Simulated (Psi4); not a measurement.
# Single-point calculation, with input and output: CH₄ClFOSi

CH₄ClFOSi, SMILES C[Si](O)(F)Cl, computed with wB97X-D/def2-SVP, RKS (Psi4 1.11).

The geometry comes from this level: PBE0-D4/def2-TZVP.

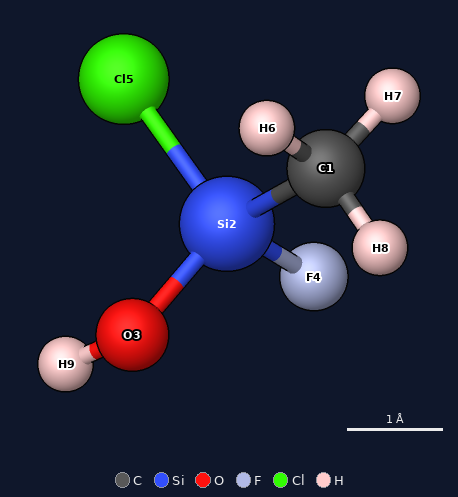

**Figure 1.** The structure as given in the input (ball-and-stick view, seen at a tilt; atoms are numbered from 1 in the order of the input).

The input (job.dat):
```
memory 1600 MB

molecule mol {
  0 1
  C
  Si 1 1.833827
  O 2 1.623003 1 109.37458
  F 2 1.591301 3 109.91144 1 121.1767
  Cl 2 2.049106 4 105.19682 3 -118.40923
  H 1 1.091299 2 110.43796 4 177.36712
  H 1 1.09136 6 108.62868 2 121.35095
  H 1 1.092406 6 108.56094 7 117.97176
  H 3 0.958485 2 119.18395 4 -68.62362
  units angstrom
  symmetry c1
}

set {
  basis def2-SVP
}

E, wfn = energy("wb97x-d", return_wfn=True)
```

Launched with:
```bash
psi4 job.dat job.out -n 1
```

Output:
```
Psi4 1.11 release

   => Loading Basis Set <=

    Name: DEF2-SVP
    Role: ORBITAL
    Keyword: BASIS

   => WB97X-D: Empirical Dispersion <=

    Chai and Head-Gordon Dispersion Correction

        s6 =       1.000000

         ---------------------------------------------------------
                                   SCF
                              RKS Reference
                        1 Threads,   1525 MiB Core
         ---------------------------------------------------------

  ==> Geometry <==

    Molecular point group: c1
    Full point group: C1

    Geometry (in Angstrom), charge = 0, multiplicity = 1:

       Center              X                  Y                   Z               Mass
    ------------   -----------------  -----------------  -----------------  -----------------
         C           -0.280777647508    -0.209171297125    -1.998072479390    12.000000000000
         SI          -0.280777647508    -0.209171297125    -0.164245479390    27.976926534650
         O           -0.280777647508    -1.740263527870     0.374173798646    15.994914619570
         F           -1.560865860746     0.559030538890     0.386643781780    18.998403162730
         CL           1.325852935518     0.804636034922     0.603718232259    34.968852682000
         H            0.619297927864    -0.694537282266    -2.379146391496     1.007825032230
         H           -0.314488986945     0.812423674652    -2.380530201019     1.007825032230
         H           -1.152707380811    -0.750888041286    -2.371746639742     1.007825032230
         H           -0.138339405927    -1.907612368321     1.307125677448     1.007825032230

  Running in c1 symmetry.

  Rotational constants: A =      0.12403  B =      0.07955  C =      0.07694 [cm^-1]
  Rotational constants: A =   3718.19603  B =   2384.84174  C =   2306.69317 [MHz]
  Nuclear repulsion =  314.042050998942784

  Charge       = 0
  Multiplicity = 1
  Electrons    = 58
  Nalpha       = 29
  Nbeta        = 29

  ==> Algorithm <==

  SCF Algorithm Type is DF.
  DIIS enabled.
  MOM disabled.
  Fractional occupation disabled.
  Guess Type is SAD.
  Energy threshold   = 1.00e-06
  Density threshold  = 1.00e-06
  Integral threshold = 1.00e-12

  ==> Primary Basis <==

  Basis Set: DEF2-SVP
    Blend: DEF2-SVP
    Number of shells: 46
    Number of basis functions: 98
    Number of Cartesian functions: 103
    Spherical Harmonics?: true
    Max angular momentum: 2

  ==> DFT Potential <==

   => LibXC <=

    Version 7.1.2

   => Composite Functional: WB97X-D <=

    wB97X-D Hyb-GGA Exchange-Correlation Functional

    Deriv               =              1
    GGA                 =           TRUE
    Meta                =          FALSE

    Exchange Hybrid     =           TRUE
    MP2 Hybrid          =          FALSE

   => Exchange-Correlation Functionals <=

    1.0000   wB97X-D range-separated functional

   => Exact (HF) Exchange <=

    0.7780            HF,LR [omega = 0.2000]
    0.2220               HF

   => LibXC Density Thresholds  <==

    XC_HYB_GGA_XC_WB97X_D:  1.00E-14

   => Molecular Quadrature <=

    Radial Scheme          =       TREUTLER
    Pruning Scheme         =           NONE
    Nuclear Scheme         =       TREUTLER

    Blocking Scheme        =         OCTREE
    BS radius alpha        =              1
    Pruning alpha          =              1
    Radial Points          =             75
    Spherical Points       =            302
    Total Points           =         193039
    Total Blocks           =           1501
    Max Points             =            256
    Max Functions          =             95
    Weights Tolerance      =       1.00E-15

   => Loading Basis Set <=

    Name: (DEF2-SVP AUX)
    Role: JKFIT
    Keyword: DF_BASIS_SCF

  ==> Integral Setup <==

  DFHelper Memory: AOs need 0.122 GiB; user supplied 0.724 GiB.
  SCF_SUBTYPE=INCORE selected. In-core MEM_DF algorithm will be used.
  Using in-core AOs.

  ==> MemDFJK: Density-Fitted J/K Matrices <==

    J tasked:                   Yes
    K tasked:                   Yes
    wK tasked:                  Yes
    Omega:                2.000E-01
    Memory [MiB]:               741
    Algorithm:                 Core
    Schwarz Cutoff:           1E-12
    Mask sparsity (%):       1.8117
    Fitting Condition:        1E-10

   => Auxiliary Basis Set <=

  Basis Set: (DEF2-SVP AUX)
    Blend: DEF2-UNIVERSAL-JKFIT
    Number of shells: 175
    Number of basis functions: 557
    Number of Cartesian functions: 665
    Spherical Harmonics?: true
    Max angular momentum: 4

  Cached 100.0% of DFT collocation blocks in 0.394 [GiB].

  Minimum eigenvalue in the overlap matrix is 1.0425987828E-02.
  Reciprocal condition number of the overlap matrix is 1.9897845119E-03.
    Using symmetric orthogonalization.

  ==> Pre-Iterations <==

  SCF Guess: Superposition of Atomic Densities via on-the-fly atomic UHF (no occupation information).

   -------------------------
    Irrep   Nso     Nmo
   -------------------------
     A         98      98
   -------------------------
    Total      98      98
   -------------------------

  ==> Iterations <==

                           Total Energy        Delta E     RMS |[F,P]|

   @DF-RKS iter SAD:  -964.37328867040981   -9.64373e+02   0.00000e+00
   @DF-RKS iter   1:  -964.73590825314068   -3.62620e-01   7.87332e-03 DIIS/ADIIS
   @DF-RKS iter   2:  -964.77101041239496   -3.51022e-02   7.69255e-03 DIIS/ADIIS
   @DF-RKS iter   3:  -964.98042577418039   -2.09415e-01   8.01375e-04 DIIS/ADIIS
   @DF-RKS iter   4:  -964.98294224466565   -2.51647e-03   1.95511e-04 DIIS/ADIIS
   @DF-RKS iter   5:  -964.98313054010248   -1.88295e-04   4.96706e-05 DIIS
   @DF-RKS iter   6:  -964.98314063347777   -1.00934e-05   1.78137e-05 DIIS
   @DF-RKS iter   7:  -964.98314172471282   -1.09124e-06   5.66639e-06 DIIS
   @DF-RKS iter   8:  -964.98314185863183   -1.33919e-07   9.06741e-07 DIIS
  Energy and wave function converged.

  ==> Post-Iterations <==

   Electrons on quadrature grid:
      Ntotal   =   57.9999667851 ; deviation = -3.321e-05

    Orbital Energies [Eh]
    ---------------------

    Doubly Occupied:

       1A   -101.670754     2A    -66.350900     3A    -24.805576
       4A    -19.276104     5A    -10.297500     6A     -9.579722
       7A     -7.330918     8A     -7.325098     9A     -7.324951
      10A     -5.474372    11A     -3.824272    12A     -3.823674
      13A     -3.820157    14A     -1.272997    15A     -1.113699
      16A     -0.925136    17A     -0.810956    18A     -0.666313
      19A     -0.604966    20A     -0.551783    21A     -0.543348
      22A     -0.515500    23A     -0.502886    24A     -0.499360
      25A     -0.468449    26A     -0.444591    27A     -0.432885
      28A     -0.407141    29A     -0.404568

    Virtual:

      30A      0.117240    31A      0.145116    32A      0.160344
      33A      0.166497    34A      0.206208    35A      0.207709
      36A      0.220719    37A      0.252344    38A      0.294006
      39A      0.438523    40A      0.464014    41A      0.502505
      42A      0.510138    43A      0.524783    44A      0.577929
      45A      0.632678    46A      0.653481    47A      0.664004
      48A      0.714798    49A      0.740973    50A      0.746797
      51A      0.751786    52A      0.762405    53A      0.827591
      54A      0.852073    55A      0.896310    56A      0.905191
      57A      0.929673    58A      0.936607    59A      0.987476
      60A      1.041378    61A      1.057644    62A      1.058784
      63A      1.113206    64A      1.148487    65A      1.228072
      66A      1.295928    67A      1.326829    68A      1.349257
      69A      1.378551    70A      1.417132    71A      1.509396
      72A      1.548990    73A      1.582125    74A      1.602860
      75A      1.766839    76A      1.836129    77A      1.840411
      78A      1.848575    79A      1.950745    80A      2.040179
      81A      2.045217    82A      2.294448    83A      2.324277
      84A      2.515876    85A      2.520944    86A      2.769713
      87A      2.779701    88A      2.936416    89A      2.991114
      90A      2.994320    91A      3.024275    92A      3.145671
      93A      3.163942    94A      3.246478    95A      3.257769
      96A      3.281962    97A      3.641497    98A      3.762200

    Final Occupation by Irrep:
              A
    DOCC [    29 ]
    NA   [    29 ]
    NB   [    29 ]

  @DF-RKS Final Energy:  -964.98314185863183

   => Energetics <=

    Nuclear Repulsion Energy =            314.0420509989427842
    One-Electron Energy =               -1958.8209352591729839
    Two-Electron Energy =                 733.9046283711095384
    DFT Exchange-Correlation Energy =     -54.1059951699967030
    Empirical Dispersion Energy =          -0.0028907995145375
    VV10 Nonlocal Energy =                  0.0000000000000000
    Total Energy =                       -964.9831418586318250

Computation Completed

Properties will be evaluated at   0.000000,   0.000000,   0.000000 [a0]

Properties computed using the SCF density matrix

 Multipole Moments:

 ------------------------------------------------------------------------------------
     Multipole            Electronic (a.u.)      Nuclear  (a.u.)        Total (a.u.)
 ------------------------------------------------------------------------------------

 L = 1.  Multiply by 2.5417464519 to convert [e a0] to [Debye]
 Dipole X            :          0.7500763           -0.6733185            0.0767578
 Dipole Y            :          3.2465276           -3.6586246           -0.4120969
 Dipole Z            :          6.2153350           -6.3792898           -0.1639548
 Magnitude           :                                                    0.4501076

 ------------------------------------------------------------------------------------

	total time  =          7 seconds =       0.12 minutes

    Psi4 run time: 0:00:07.10
```

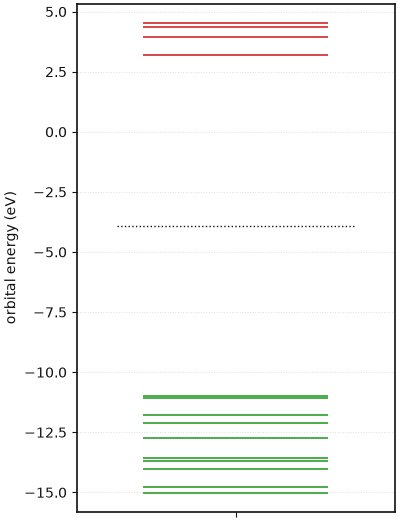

**Figure 2.** Orbital energies near the frontier; the dotted line parts filled from empty levels, and levels within 0.02 eV of each other stand side by side. Highest filled −11.01 eV, lowest empty 3.19 eV, 14.20 eV apart.

Key numbers:

| quantity | value |
| --- | --- |
| outcome | converged |
| total energy | −964.983142 hartree |
| dispersion energy | −0.002891 hartree |
| basis functions | 98 |
| HOMO | −11.01 eV |
| LUMO | 3.19 eV |
| dipole moment | 1.14 D |
| hardware | 1 thread of AMD EPYC (Zen 3), 32 GiB of memory available, shared host |
| wall time | 8.4 s |
| peak memory | 0.75 GiB |
